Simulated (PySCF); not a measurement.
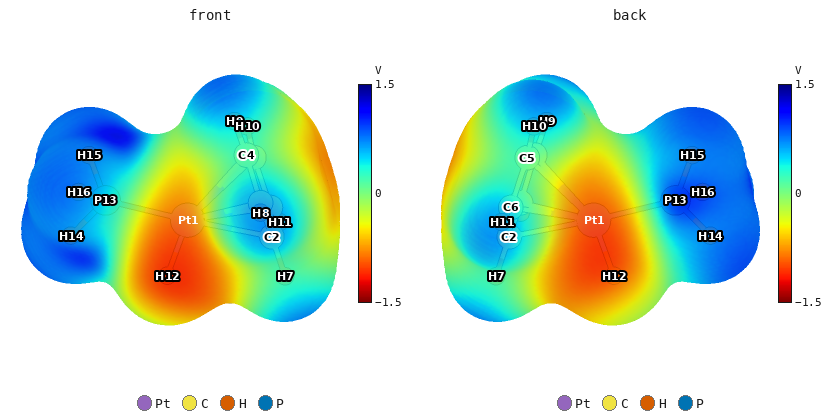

Figure. C$_{5}$H$_{9}$PPt (SMILES [H][Pt+]1234(<-[PH3])<-[cH]5[cH]->1[cH]->2[cH-]->3[cH]->45). The electrostatic potential painted on the density surface at 0.002 e/bohr³, seen from the front and from behind; red is negative and blue positive.

Geometry: PBE0-D3(BJ)/def2-SVP; core potentials replace the inner electrons of Pt.

The calculation used B3LYP/def2-SVPD, SCF density, gas phase, scalar-relativistic core potentials on the heavy atoms (PySCF 2.14.0).

```xyz
16

Pt    0.1937   -0.0123   -0.7029
C     1.6839   -0.2010    0.9772
C     0.7133   -1.2012    1.2967
C    -0.5021   -0.5287    1.5563
C    -0.2592    0.8893    1.5324
C     1.0886    1.0969    1.1999
H     2.7346   -0.3817    0.7546
H     0.8676   -2.2782    1.2782
H    -1.4513   -1.0025    1.8049
H    -0.9985    1.6644    1.7290
H     1.5937    2.0557    1.0999
H     1.1668    0.0533   -1.9184
P    -1.3485   -0.0384   -2.2610
H    -1.0044    0.3910   -3.5669
H    -2.5378    0.7273   -2.0980
H    -1.9746   -1.2680   -2.6154
```

### Where is the surface potential most negative and most positive?

The most negative region (about −1.1 V) lies over Pt1, the most positive (about +1.1 V) over P13.

### How polar is the molecule by this calculation?

Its dipole moment is 2.27 D.

Time and hardware: the TDDFT B3LYP/def2-SVPD run behind this (16 atoms in its input) took 5.1 min of wall time on one thread of Intel Xeon at 2.5 GHz, with a peak memory of 1.1 GiB. The host was shared, so the time is rough.
